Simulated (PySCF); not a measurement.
**Run report: Si2, geometry relaxation (part 1 of 2)**

System: Si2, multiplicity 3.
Method: ROHF/aug-cc-pvdz, optimize (PySCF 2.14.0).

Figures and captions count atoms from 1; the log counts them from 0 in places.

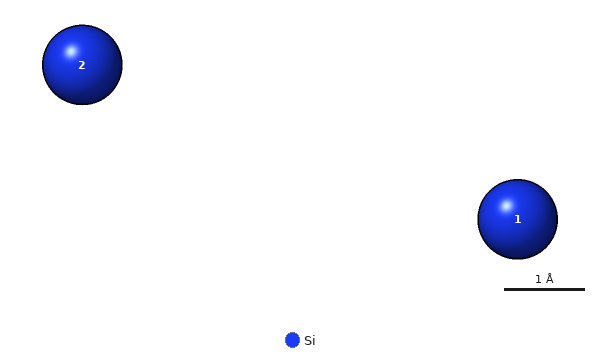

Fig. 1: The starting structure (ball-and-stick view, seen at an oblique angle; atoms are numbered from 1 in the order of the input).

### Input file
```python
from pyscf import gto, scf
from pyscf.geomopt.geometric_solver import optimize

mol = gto.M(
    atom='Si 0 0 0; Si 0 0 6.021',
    basis='aug-cc-pvdz',
    charge=0,
    spin=2,
    symmetry=True,
    verbose=3,
)
mf = scf.ROHF(mol)
mf = mf.newton()
mf.kernel()
mol_eq = optimize(mf, maxsteps=30)
print('optimised geometry (angstrom)')
print(mol_eq.tostring('raw'))
print('orbital energies (hartree):', mf.mo_energy[..., max(0, mol.nelec[1]-3):mol.nelec[0]+3].round(4))
```

Hardware: 1 CPU thread, shared host.

Launched with:
```bash
OMP_NUM_THREADS=1 python input.py
```

### Log
```
converged SCF energy = -577.467915979543
input.py

Current date and time:

#|     Arguments passed to driver run_optimizer():      |#
customengine              <pyscf.geomopt.geometric_solver.PySCFEngine object>
logIni                    [file]
maxiter                   30
----------------------------------------------------------
Custom engine selected.
Bonds will be generated from interatomic distances less than 1.20 times sum of covalent radii
Creating artificial bond to isolated atom: 1-2
Creating artificial bond to isolated atom: 2-1
6 internal coordinates being used (instead of 6 Cartesians)
Internal coordinate system (atoms numbered from 1):
Distance 1-2
Translation-X 1-2
Translation-Y 1-2
Translation-Z 1-2
Rotation-A 1-2
Rotation-B 1-2
Rotation-C 1-2
<class 'geometric.internal.Distance'> : 1
<class 'geometric.internal.TranslationX'> : 1
<class 'geometric.internal.TranslationY'> : 1
<class 'geometric.internal.TranslationZ'> : 1
<class 'geometric.internal.RotationA'> : 1
<class 'geometric.internal.RotationB'> : 1
<class 'geometric.internal.RotationC'> : 1
> ===== Optimization Info: ====
> Job type: Energy minimization
> Maximum number of optimization cycles: 30
> Initial / maximum trust radius (Angstrom): 0.100 / 0.300
> Convergence Criteria:
> Will converge when all 5 criteria are reached:
>  |Delta-E| < 1.00e-06
>  RMS-Grad  < 3.00e-04
>  Max-Grad  < 4.50e-04
>  RMS-Disp  < 1.20e-03
>  Max-Disp  < 1.80e-03
> === End Optimization Info ===

Geometry optimization cycle 1
Cartesian coordinates (Angstrom)
 Atom        New coordinates             dX        dY        dZ
  Si   0.000000   0.000000   0.000000    0.000000  0.000000  0.000000
  Si   0.000000   0.000000   6.021000    0.000000  0.000000  0.000000

WARN: Unable to to identify input symmetry using original axes.
Different symmetry axes will be used.

WARN: Mole.unit (angstrom) is changed to Bohr

converged SCF energy = -577.467915979545
--------------- SecondOrderSymAdaptedROHF_Scanner gradients ---------------
         x                y                z
0 Si     0.0000000000     0.0000000000    -0.0141350369
1 Si     0.0000000000     0.0000000000     0.0141350369
----------------------------------------------
cycle 1: E = -577.46791598  dE = -577.468  norm(grad) = 0.01999
Step    0 : Gradient = 1.414e-02/1.414e-02 (rms/max) Energy = -577.4679159795
Hessian Eigenvalues: 5.00000e-02 5.00000e-02 5.00000e-02 ... 5.00000e-02 5.00000e-02 1.00000e-01

Geometry optimization cycle 2
Cartesian coordinates (Angstrom)
 Atom        New coordinates             dX        dY        dZ
  Si   0.000000   0.000000   0.037400    0.000000  0.000000  3.047900
  Si   0.000000   0.000000   5.983600    0.000000  0.000000  2.973100
converged SCF energy = -577.469953761124
--------------- SecondOrderSymAdaptedROHF_Scanner gradients ---------------
         x                y                z
0 Si     0.0000000000     0.0000000000    -0.0147026516
1 Si     0.0000000000     0.0000000000     0.0147026516
----------------------------------------------
cycle 2: E = -577.469953761  dE = -0.00203778  norm(grad) = 0.0207927
Step    1 : Displace = 3.740e-02/3.740e-02 (rms/max) Trust = 1.000e-01 (=) Grad = 1.470e-02/1.470e-02 (rms/max) E (change) = -577.4699537611 (-2.038e-03) Quality = 2.040
Eigenvalues below 1.0000e-05 (-4.0157e-03) - returning guess
Hessian Eigenvalues: 5.00000e-02 5.00000e-02 5.00000e-02 ... 5.00000e-02 5.00000e-02 1.00000e-01

Geometry optimization cycle 3
Cartesian coordinates (Angstrom)
 Atom        New coordinates             dX        dY        dZ
  Si   0.000000   0.000000   0.076301    0.000000  0.000000  3.049402
  Si   0.000000   0.000000   5.944699    0.000000  0.000000  2.971598
converged SCF energy = -577.472160684519
--------------- SecondOrderSymAdaptedROHF_Scanner gradients ---------------
         x                y                z
0 Si     0.0000000000     0.0000000000    -0.0153234520
1 Si     0.0000000000     0.0000000000     0.0153234520
----------------------------------------------
cycle 3: E = -577.472160685  dE = -0.00220692  norm(grad) = 0.0216706
Step    2 : Displace = 3.890e-02/3.890e-02 (rms/max) Trust = 1.414e-01 (+) Grad = 1.532e-02/1.532e-02 (rms/max) E (change) = -577.4721606845 (-2.207e-03) Quality = 2.042
Eigenvalues below 1.0000e-05 (-4.2224e-03) - returning guess
Hessian Eigenvalues: 5.00000e-02 5.00000e-02 5.00000e-02 ... 5.00000e-02 5.00000e-02 1.00000e-01

Geometry optimization cycle 4
Cartesian coordinates (Angstrom)
 Atom        New coordinates             dX        dY        dZ
  Si   0.000000   0.000000   0.116845    0.000000  0.000000  3.051044
  Si   0.000000   0.000000   5.904155    0.000000  0.000000  2.969956
converged SCF energy = -577.47456056176
--------------- SecondOrderSymAdaptedROHF_Scanner gradients ---------------
         x                y                z
0 Si     0.0000000000     0.0000000000    -0.0160056939
1 Si     0.0000000000     0.0000000000     0.0160056939
----------------------------------------------
cycle 4: E = -577.474560562  dE = -0.00239988  norm(grad) = 0.0226355
Step    3 : Displace = 4.054e-02/4.054e-02 (rms/max) Trust = 2.000e-01 (+) Grad = 1.601e-02/1.601e-02 (rms/max) E (change) = -577.4745605618 (-2.400e-03) Quality = 2.044
Eigenvalues below 1.0000e-05 (-4.4523e-03) - returning guess
Hessian Eigenvalues: 5.00000e-02 5.00000e-02 5.00000e-02 ... 5.00000e-02 5.00000e-02 1.00000e-01

Geometry optimization cycle 5
Cartesian coordinates (Angstrom)
 Atom        New coordinates             dX        dY        dZ
  Si   0.000000   0.000000   0.159195    0.000000  0.000000  3.052849
  Si   0.000000   0.000000   5.861805    0.000000  0.000000  2.968151
converged SCF energy = -577.47718212353
--------------- SecondOrderSymAdaptedROHF_Scanner gradients ---------------
         x                y                z
0 Si     0.0000000000     0.0000000000    -0.0167594397
1 Si     0.0000000000     0.0000000000     0.0167594397
----------------------------------------------
cycle 5: E = -577.477182124  dE = -0.00262156  norm(grad) = 0.0237014
Step    4 : Displace = 4.235e-02/4.235e-02 (rms/max) Trust = 2.828e-01 (+) Grad = 1.676e-02/1.676e-02 (rms/max) E (change) = -577.4771821235 (-2.622e-03) Quality = 2.047
Eigenvalues below 1.0000e-05 (-4.7092e-03) - returning guess
Hessian Eigenvalues: 5.00000e-02 5.00000e-02 5.00000e-02 ... 5.00000e-02 5.00000e-02 1.00000e-01

Geometry optimization cycle 6
Cartesian coordinates (Angstrom)
 Atom        New coordinates             dX        dY        dZ
  Si   0.000000   0.000000   0.203538    0.000000  0.000000  3.054844
  Si   0.000000   0.000000   5.817462    0.000000  0.000000  2.966156
converged SCF energy = -577.48006038368
--------------- SecondOrderSymAdaptedROHF_Scanner gradients ---------------
         x                y                z
0 Si     0.0000000000     0.0000000000    -0.0175970527
1 Si     0.0000000000     0.0000000000     0.0175970527
----------------------------------------------
cycle 6: E = -577.480060384  dE = -0.00287826  norm(grad) = 0.024886
Step    5 : Displace = 4.434e-02/4.434e-02 (rms/max) Trust = 3.000e-01 (+) Grad = 1.760e-02/1.760e-02 (rms/max) E (change) = -577.4800603837 (-2.878e-03) Quality = 2.049
Eigenvalues below 1.0000e-05 (-4.9979e-03) - returning guess
Hessian Eigenvalues: 5.00000e-02 5.00000e-02 5.00000e-02 ... 5.00000e-02 5.00000e-02 1.00000e-01

Geometry optimization cycle 7
Cartesian coordinates (Angstrom)
 Atom        New coordinates             dX        dY        dZ
  Si   0.000000   0.000000   0.250098    0.000000  0.000000  3.057060
  Si   0.000000   0.000000   5.770902    0.000000  0.000000  2.963940
converged SCF energy = -577.483238474864
--------------- SecondOrderSymAdaptedROHF_Scanner gradients ---------------
         x                y                z
0 Si     0.0000000000     0.0000000000    -0.0185338291
1 Si     0.0000000000     0.0000000000     0.0185338291
----------------------------------------------
cycle 7: E = -577.483238475  dE = -0.00317809  norm(grad) = 0.0262108
Step    6 : Displace = 4.656e-02/4.656e-02 (rms/max) Trust = 3.000e-01 (=) Grad = 1.853e-02/1.853e-02 (rms/max) E (change) = -577.4832384749 (-3.178e-03) Quality = 2.053
Eigenvalues below 1.0000e-05 (-5.3235e-03) - returning guess
Hessian Eigenvalues: 5.00000e-02 5.00000e-02 5.00000e-02 ... 5.00000e-02 5.00000e-02 1.00000e-01

Geometry optimization cycle 8
Cartesian coordinates (Angstrom)
 Atom        New coordinates             dX        dY        dZ
  Si   0.000000   0.000000   0.299136    0.000000  0.000000  3.059538
  Si   0.000000   0.000000   5.721864    0.000000  0.000000  2.961462
converged SCF energy = -577.486770143956
--------------- SecondOrderSymAdaptedROHF_Scanner gradients ---------------
         x                y                z
0 Si     0.0000000000     0.0000000000    -0.0195888224
1 Si     0.0000000000     0.0000000000     0.0195888224
----------------------------------------------
cycle 8: E = -577.486770144  dE = -0.00353167  norm(grad) = 0.0277028
Step    7 : Displace = 4.904e-02/4.904e-02 (rms/max) Trust = 3.000e-01 (=) Grad = 1.959e-02/1.959e-02 (rms/max) E (change) = -577.4867701440 (-3.532e-03) Quality = 2.056
Eigenvalues below 1.0000e-05 (-5.6923e-03) - returning guess
Hessian Eigenvalues: 5.00000e-02 5.00000e-02 5.00000e-02 ... 5.00000e-02 5.00000e-02 1.00000e-01

Geometry optimization cycle 9
Cartesian coordinates (Angstrom)
 Atom        New coordinates             dX        dY        dZ
  Si   0.000000   0.000000   0.350966    0.000000  0.000000  3.062330
  Si   0.000000   0.000000   5.670034    0.000000  0.000000  2.958670
converged SCF energy = -577.490723185001
--------------- SecondOrderSymAdaptedROHF_Scanner gradients ---------------
         x                y                z
0 Si     0.0000000000     0.0000000000    -0.0207859225
1 Si     0.0000000000     0.0000000000     0.0207859225
----------------------------------------------
cycle 9: E = -577.490723185  dE = -0.00395304  norm(grad) = 0.0293957
Step    8 : Displace = 5.183e-02/5.183e-02 (rms/max) Trust = 3.000e-01 (=) Grad = 2.079e-02/2.079e-02 (rms/max) E (change) = -577.4907231850 (-3.953e-03) Quality = 2.060
Eigenvalues below 1.0000e-05 (-6.1111e-03) - returning guess
Hessian Eigenvalues: 5.00000e-02 5.00000e-02 5.00000e-02 ... 5.00000e-02 5.00000e-02 1.00000e-01

Geometry optimization cycle 10
Cartesian coordinates (Angstrom)
 Atom        New coordinates             dX        dY        dZ
  Si   0.000000   0.000000   0.405963    0.000000  0.000000  3.065497
  Si   0.000000   0.000000   5.615037    0.000000  0.000000  2.955503
converged SCF energy = -577.495184221702
--------------- SecondOrderSymAdaptedROHF_Scanner gradients ---------------
         x                y                z
0 Si     0.0000000000     0.0000000000    -0.0221553251
1 Si     0.0000000000     0.0000000000     0.0221553251
----------------------------------------------
cycle 10: E = -577.495184222  dE = -0.00446104  norm(grad) = 0.0313324
Step    9 : Displace = 5.500e-02/5.500e-02 (rms/max) Trust = 3.000e-01 (=) Grad = 2.216e-02/2.216e-02 (rms/max) E (change) = -577.4951842217 (-4.461e-03) Quality = 2.065
Eigenvalues below 1.0000e-05 (-6.5881e-03) - returning guess
Hessian Eigenvalues: 5.00000e-02 5.00000e-02 5.00000e-02 ... 5.00000e-02 5.00000e-02 1.00000e-01

Geometry optimization cycle 11
Cartesian coordinates (Angstrom)
 Atom        New coordinates             dX        dY        dZ
  Si   0.000000   0.000000   0.464584    0.000000  0.000000  3.069120
  Si   0.000000   0.000000   5.556416    0.000000  0.000000  2.951880
converged SCF energy = -577.500265474043
--------------- SecondOrderSymAdaptedROHF_Scanner gradients ---------------
         x                y                z
0 Si     0.0000000000     0.0000000000    -0.0237354497
1 Si     0.0000000000     0.0000000000     0.0237354497
----------------------------------------------
cycle 11: E = -577.500265474  dE = -0.00508125  norm(grad) = 0.033567
Step   10 : Displace = 5.862e-02/5.862e-02 (rms/max) Trust = 3.000e-01 (=) Grad = 2.374e-02/2.374e-02 (rms/max) E (change) = -577.5002654740 (-5.081e-03) Quality = 2.070
Eigenvalues below 1.0000e-05 (-7.1320e-03) - returning guess
Hessian Eigenvalues: 5.00000e-02 5.00000e-02 5.00000e-02 ... 5.00000e-02 5.00000e-02 1.00000e-01

Geometry optimization cycle 12
Cartesian coordinates (Angstrom)
 Atom        New coordinates             dX        dY        dZ
  Si   0.000000   0.000000   0.527385    0.000000  0.000000  3.073301
  Si   0.000000   0.000000   5.493615    0.000000  0.000000  2.947699
converged SCF energy = -577.506114471692
--------------- SecondOrderSymAdaptedROHF_Scanner gradients ---------------
         x                y                z
0 Si     0.0000000000     0.0000000000    -0.0255756774
1 Si     0.0000000000     0.0000000000     0.0255756774
----------------------------------------------
cycle 12: E = -577.506114472  dE = -0.005849  norm(grad) = 0.0361695
Step   11 : Displace = 6.280e-02/6.280e-02 (rms/max) Trust = 3.000e-01 (=) Grad = 2.558e-02/2.558e-02 (rms/max) E (change) = -577.5061144717 (-5.849e-03) Quality = 2.076
Eigenvalues below 1.0000e-05 (-7.7531e-03) - returning guess
Hessian Eigenvalues: 5.00000e-02 5.00000e-02 5.00000e-02 ... 5.00000e-02 5.00000e-02 1.00000e-01

Geometry optimization cycle 13
Cartesian coordinates (Angstrom)
 Atom        New coordinates             dX        dY        dZ
  Si   0.000000   0.000000   0.595055    0.000000  0.000000  3.078170
  Si   0.000000   0.000000   5.425945    0.000000  0.000000  2.942830
converged SCF energy = -577.512928287927
--------------- SecondOrderSymAdaptedROHF_Scanner gradients ---------------
         x                y                z
0 Si     0.0000000000     0.0000000000    -0.0277402186
1 Si     0.0000000000     0.0000000000     0.0277402186
----------------------------------------------
cycle 13: E = -577.512928288  dE = -0.00681382  norm(grad) = 0.0392306
Step   12 : Displace = 6.767e-02/6.767e-02 (rms/max) Trust = 3.000e-01 (=) Grad = 2.774e-02/2.774e-02 (rms/max) E (change) = -577.5129282879 (-6.814e-03) Quality = 2.083
Eigenvalues below 1.0000e-05 (-8.4633e-03) - returning guess
Hessian Eigenvalues: 5.00000e-02 5.00000e-02 5.00000e-02 ... 5.00000e-02 5.00000e-02 1.00000e-01

Geometry optimization cycle 14
Cartesian coordinates (Angstrom)
 Atom        New coordinates             dX        dY        dZ
  Si   0.000000   0.000000   0.668453    0.000000  0.000000  3.083897
  Si   0.000000   0.000000   5.352547    0.000000  0.000000  2.937103
converged SCF energy = -577.520974859829
--------------- SecondOrderSymAdaptedROHF_Scanner gradients ---------------
         x                y                z
0 Si     0.0000000000     0.0000000000    -0.0303138058
1 Si     0.0000000000     0.0000000000     0.0303138058
```

Timing: the PySCF run behind this (2 atoms in its input) needed 24 s of wall time on one thread of Intel Xeon 6975P-C. The machine was shared, so the time is rough.
